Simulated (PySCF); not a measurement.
**CsP (triplet): density, localisation and related maps**

```json
{"atom": "Cs", "x (Å)": "0.0000", "y (Å)": "0.0000", "z (Å)": "-0.6322"}
{"atom": "P", "x (Å)": "0.0000", "y (Å)": "0.0000", "z (Å)": "2.7128"}
```

Core potentials replace the inner electrons of Cs.

Computed with PBE0/def2-SVPD, non-relativistic Hamiltonian with scalar-relativistic core potentials where named, at a bond length of 3.345 Å (PySCF 2.14.0).

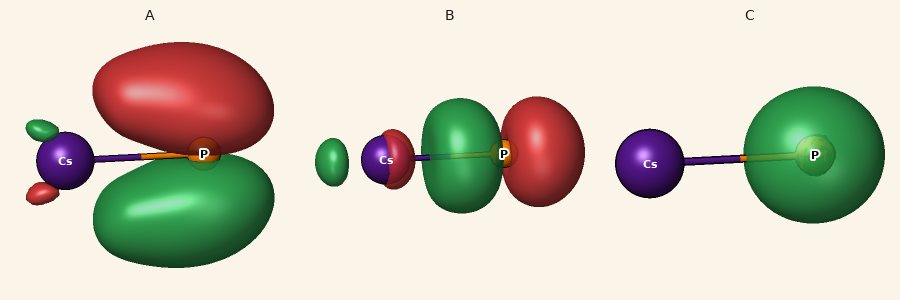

Figure 1. Three frontier β-spin orbitals, each drawn at the value that holds 80 % of its norm (green and red are the two phases), in no order; of a degenerate pair one member is drawn.

**Name the orbitals and rank them from lowest to highest energy.**

Orbital C: σ, occupied in this spin, −10.99 eV; almost wholly on P.
Orbital B: σ, occupied in this spin, −3.27 eV; mainly on P (75 %).
Orbital A: π, empty in this spin, −0.87 eV; mainly on P (70 %).

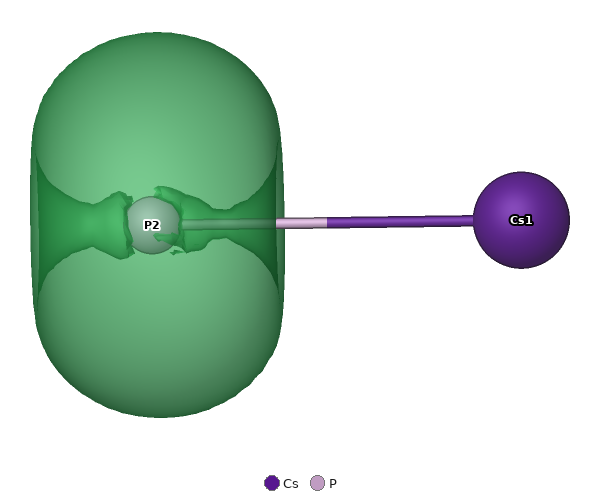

Figure 2. Isosurface of the spin density at +0.03 e/Å³ (green), seen from one side.

**Where is the unpaired spin?**

The unpaired spin (2 electrons) lies mostly on P2 (about 2.0), in electrons by Hirshfeld's partition.

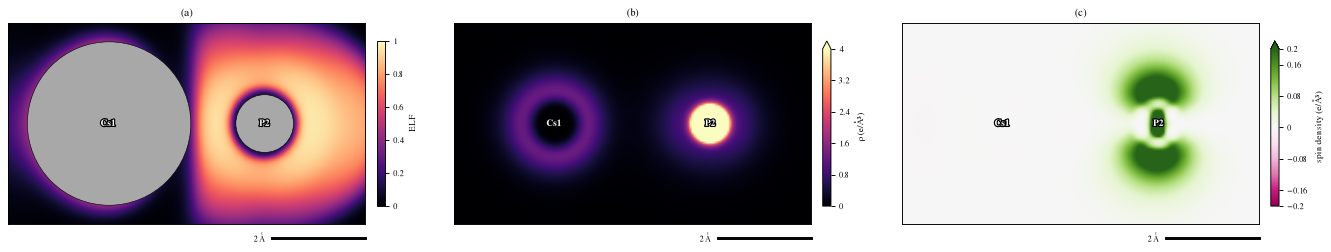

Figure 3. (a) electron localisation function; (b) electron density; (c) spin density (α minus β) on a plane that holds the molecular axis. Grey discs cover the atomic cores in the ELF map.

**Interpret the plot.**

Atoms in the plane: Cs and P. Cs–P (3.34 Å): the density is about 0.15 e/Å³ at the midpoint; the ELF peaks at about 0.95 in the valence shell of P, 1.0 Å from its nucleus, and is about 0.20 at the midpoint.

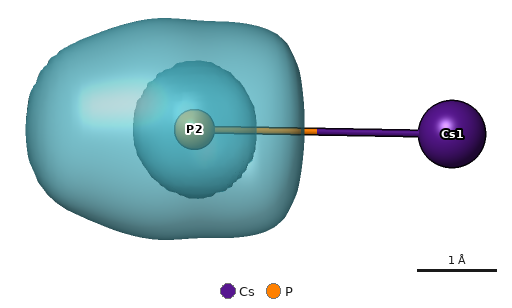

Figure 4. Isosurface of the electron localisation function at 0.75 (cyan), seen from one side. Core shells and regions of very low density are left out.

**Describe the localisation domains.**

The surface consists of one region wrapped around P (its valence shell). Along the contacts the grid gives the following. Cs–P (3.34 Å): the ELF peaks at about 0.95 in the valence shell of P, 1.0 Å from its nucleus, and is about 0.20 at the midpoint.
